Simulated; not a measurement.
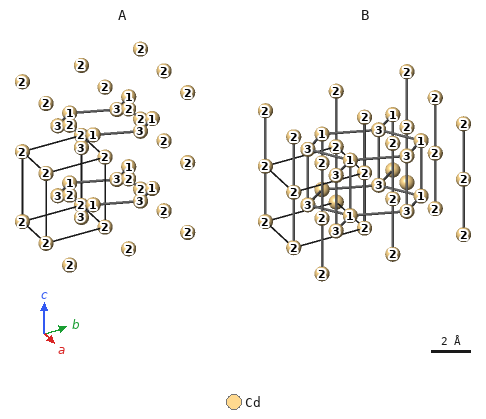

Two geometries of solid Cd (built on the Hg_191 type) (coarse preliminary run), drawn at one scale. One is the start of a relaxation, the other its converged end. The picture is a ball-and-stick view of the cell of the calculation, repeated 2 × 2 × 2 with one cell outlined, seen slightly off an axis.

All numbers below come from DFT PBE, scalar-relativistic, plane waves, PAW. (plane-wave cutoff 420 eV; k-point mesh 6 × 6 × 6; occupations gaussian; smearing width 0.1 eV; no spin polarisation; cell and atoms relaxed; force threshold 0.04 eV/Å; at most 70 steps)

### Which one is relaxed?

Structure B is the relaxed one. Case: Hg type (P6/mmm, No. 191). After 12 accepted moves (14 points after the start) the energy has fallen by 334 meV per atom. All forces vanish by symmetry, so only the cell relaxes. The pressure goes from 15.93 to 0.07 GPa. At 2 points the geometry stayed and the basis and grid were re-selected for the new cell (energy shift of 20.1 meV per atom at most each time). The atoms keep their places relative to the cell (all moves are under 0.005 Å). The drawn cell changes as follows: a = b 4.384 → 5.255 Å (+19.9 %), c 3.737 → 2.961 Å (−20.7 %); the volume changes by +13.9 %. Among the contacts that change: Cd1–Cd1 3.737 → 2.961 Å, Cd1–Cd3 2.531 → 3.034 Å. The space group stays P6/mmm (No. 191). The run took roughly 30 core-seconds on a shared host.
